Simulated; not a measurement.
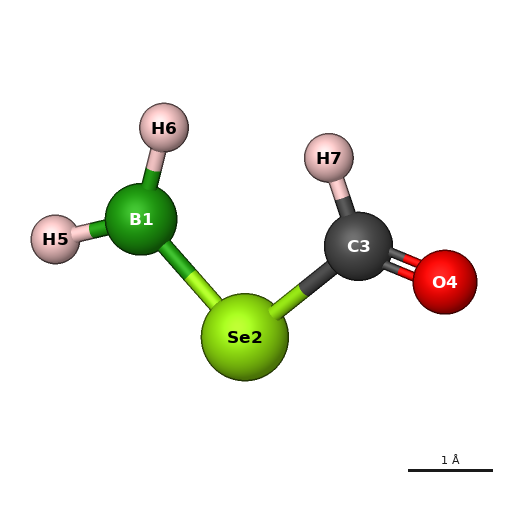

Orthographic view with a scale bar. Computed geometry: PBE-D4/def2-SVP optimisation. No frequency run is at hand to confirm it as a minimum.

Reconstruct the coordinates (Å) as seen: x to the right, y up, z towards the viewer, origin at the mean of the atomic positions.

```xyz
7
CH3BOSe
B   -1.29   0.13  -0.61
Se  -0.04  -1.29  -0.35
C    1.33  -0.20   0.61
O    2.37  -0.63   1.02
H   -2.32  -0.11  -1.20
H   -1.01   1.23  -0.18
H    0.97   0.87   0.71
```

Time and hardware: the calculation behind this (7 atoms in its input) needed 30 s of wall time on 2 threads of Arm Neoverse V1. The host was shared, and the program was a development build.
